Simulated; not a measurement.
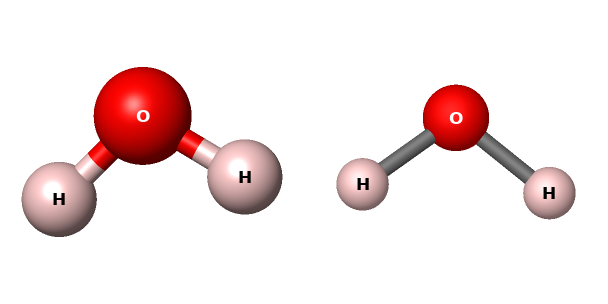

Both panels show the same species.

Computed geometry: PBE0-D4/def2-TZVP optimisation.

Identify the structure.

Formula H2O. The point group is C2v. Coordination: 1 O bent.

More results for the same structure follow; atom numbers are the same in all pictures, views and colours differ.

### Geometry

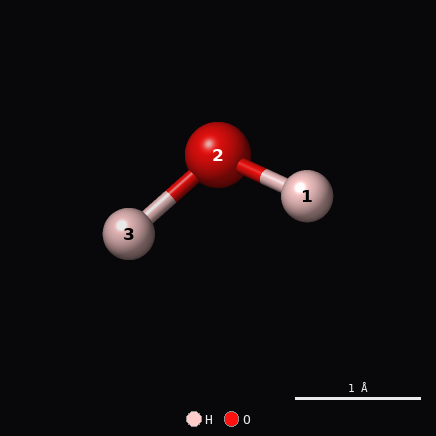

Estimate the angles H1–O2–H3.

| angle | degrees |
| --- | --- |
| H1–O2–H3 | 105.1 |

### Vibrations

Harmonic vibrations computed with RKS PBE0-D4/def2-TZVP at a stationary point of the same level.

Question: How many vibrational modes are there, and where do they lie?

Answer: 3 modes: 1623, 3852, 3960 cm⁻¹.

### Dipole moment

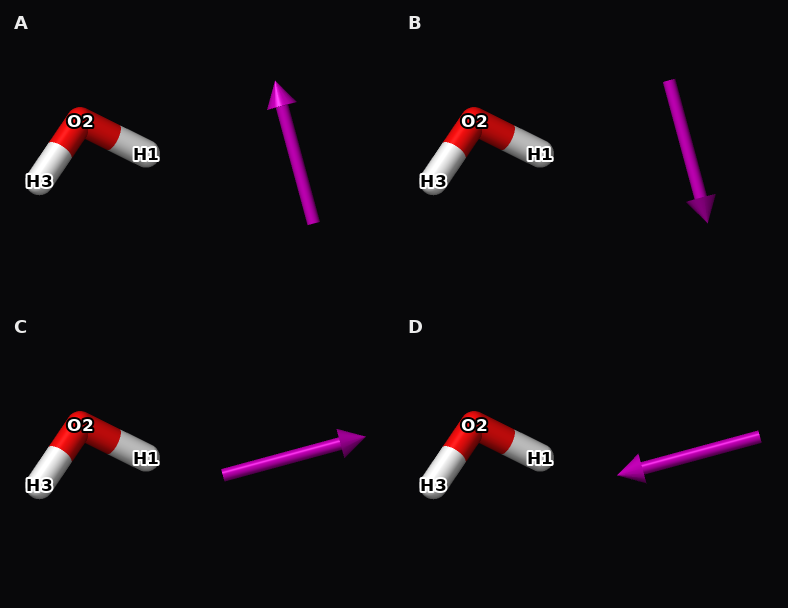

The same molecule four times, each with an arrow. Level of theory: RKS PBE0-D4/def2-TZVP.

Question: Which arrow points along the dipole moment, from the negative to the positive end?

Answer: B. The dipole moment is 2.07 D; it points from the side of O2 to the side of H1, H3 (the outermost atoms at the two ends).

### Electronic properties

Level of theory: RKS PBE0-D4/def2-TZVPP.

What does the calculation give?

- HOMO energy (Kohn–Sham orbital): −8.90 eV
- LUMO energy (Kohn–Sham orbital): 0.85 eV
- HOMO–LUMO gap: 9.75 eV

### Charges

The questions are on Mulliken charges. Level of theory: RKS PBE0-D4/def2-TZVP.

List the Mulliken charges.

```
atom  value (e)
  H1       0.32
  O2      −0.65
  H3       0.32
```

Mulliken values depend strongly on the basis set and can even reverse the polarity of a bond.

Wall times with 3 atoms in the input: PBE0-D4/def2-TZVPP, 0.2 s; PBE0-D4/def2-TZVP vibrational analysis, 0.55 s; PBE0-D4/def2-TZVP relaxation, 0.65 s. They ran on 4 threads of AMD EPYC 7R13. Launch command: `dft run in.yaml --threads 4 --pin off --events-out ev --progress --plain --max-ram 66560MiB --backend cpu`. Each time covers all that its run computed. The hosts were shared, so the times are rough. The program was a development build.
